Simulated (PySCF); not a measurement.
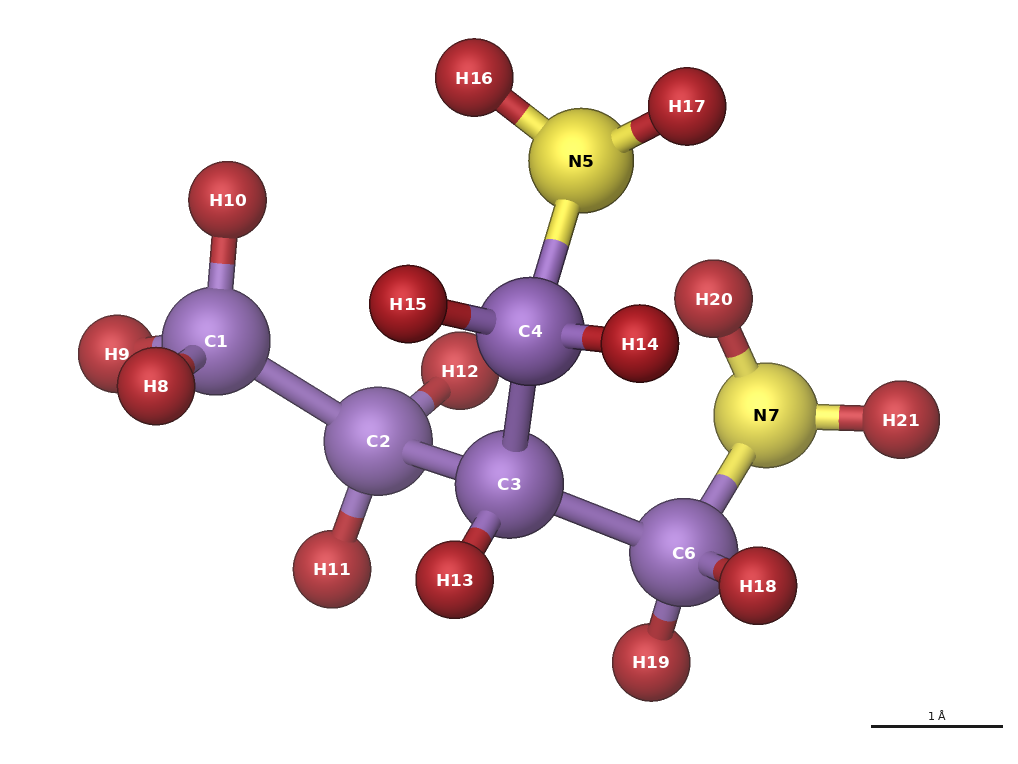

Geometry: a frame of a GFN2-xTB molecular-dynamics simulation, not a minimum.

Find the hydrogen bonds (donors O, N, F, S or Cl) and give their geometry.

```
    D–H···A  D–H (Å)  H···A (Å)  angle (°)            kind
N7–H20···N5     1.03       1.99        151  intramolecular
```

Cost: the PBE0/pcSseg-1 NMR shielding run behind this (21 atoms in its input) took 21 s (wall time) on one thread of Arm Neoverse V2, with a peak memory of 0.85 GiB. The host was shared, so the time is rough.
